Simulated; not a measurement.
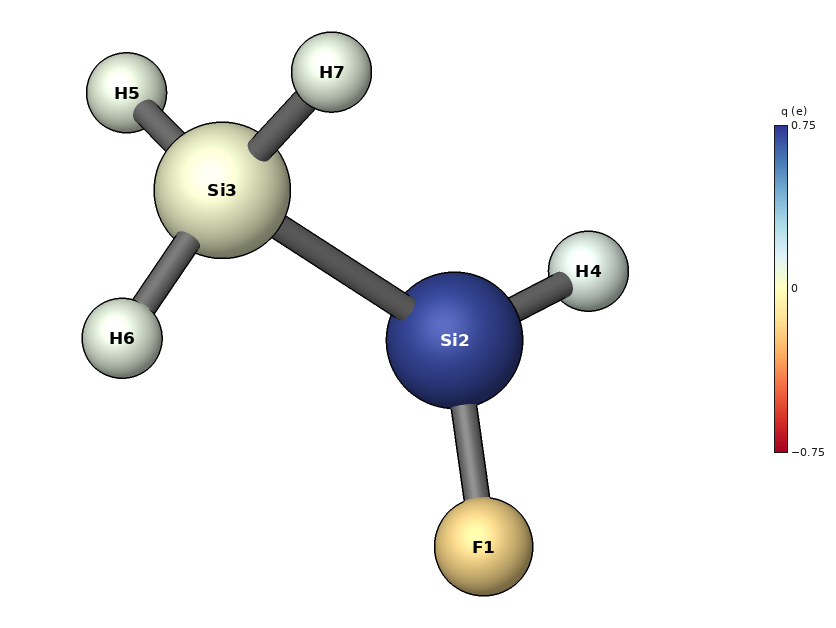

Atoms are coloured by their Mulliken charges. State: charge +1, singlet. The computed structure is the end point of a PBE0-D4/def2-TZVP optimisation. No frequency run is at hand to confirm it as a minimum. Method: RKS PBE0-D4/def2-TZVP.

Which atom carries the highest charge (most positive or least negative)?

Si2 (0.71 e).

And the lowest?

F1 (−0.16 e).

Give the Mulliken charges atom by atom.

```tsv
atom	value (e)
F1	−0.16
Si2	0.71
Si3	0.05
H4	0.12
H5	0.09
H6	0.10
H7	0.09
```

Mulliken values depend strongly on the basis set and can even reverse the polarity of a bond.

Timing: the PBE0-D4/def2-TZVP relaxation behind this (7 atoms in its input) took 1.9 min (wall time) on 2 threads of Intel Xeon. The host was shared with other jobs. The program was a development build.
